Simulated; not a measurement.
**NaNbSe3: density, localisation and related maps**

```
CELL_PARAMETERS angstrom
5.02421 0.00000 0.00000
0.00000 5.02421 0.00000
0.00000 0.00000 5.02421
ATOMIC_POSITIONS crystal
Na 0.00000 0.00000 0.00000
Nb 0.50000 0.50000 0.50000
Se 0.00000 0.50000 0.50000
Se 0.50000 0.00000 0.50000
Se 0.50000 0.50000 0.00000
```

Space group Pm-3m; a cell that goes back to a database of computed crystals (as listed there, or changed since), not necessarily the ambient phase; started from the KZnF3-221 prototype, which need not be the ambient phase.

These are results of DFT, PBEsol, plane waves, PAW, not measurements.

Core electrons are frozen (PAW), and the valence fields are smoothed inside the atomic spheres.

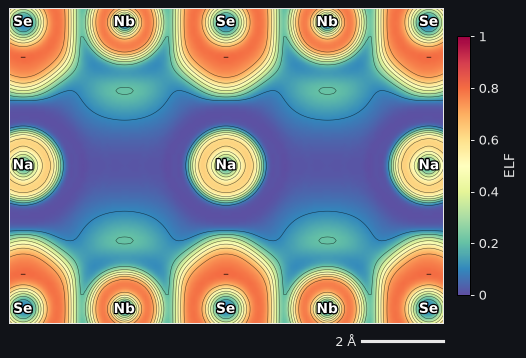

Figure 1. Electron localisation function on the (011) plane of the conventional cell.

### What does the map show?

Atoms in the plane: Na, Nb and Se. Nb–Se (2.51 Å): the ELF is about 0.40 at the midpoint. Na–Se (3.55 Å): the ELF is about 0.30 at the midpoint and 0 at its lowest between the atoms (an ionic contact with no shared pair). The features right at Na and Nb lie inside the PAW spheres, where the map follows smoothed inner orbitals and isn't to be read closely.

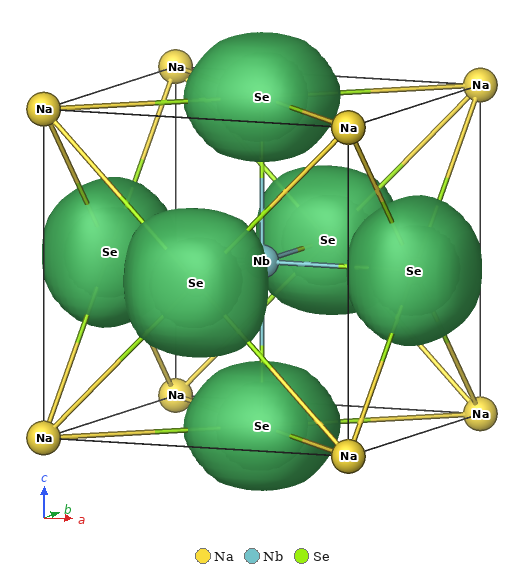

Figure 2. Isosurface of the ELF at 0.75 (green), seen slightly off an axis. Core shells and regions of very low density are left out. Sticks mark near contacts.

### Where are the electrons localised?

At this value the surface marks out three regions wrapped around Se (the valence shell of each), counted in one cell of 5 atoms. Regions shared between cells count once.

Timing: the PBEsol relaxation behind this (5 atoms in its input) took 7.1 s of wall time on 2 threads of Arm Neoverse V2, with a peak memory of 0.43 GiB. Launch command: `dft run input.yaml --threads 2 --pin off --max-ram 2211MiB --backend cpu --events-out ev --progress --plain --runs-dir out`. The host was shared, and the program was a development build.
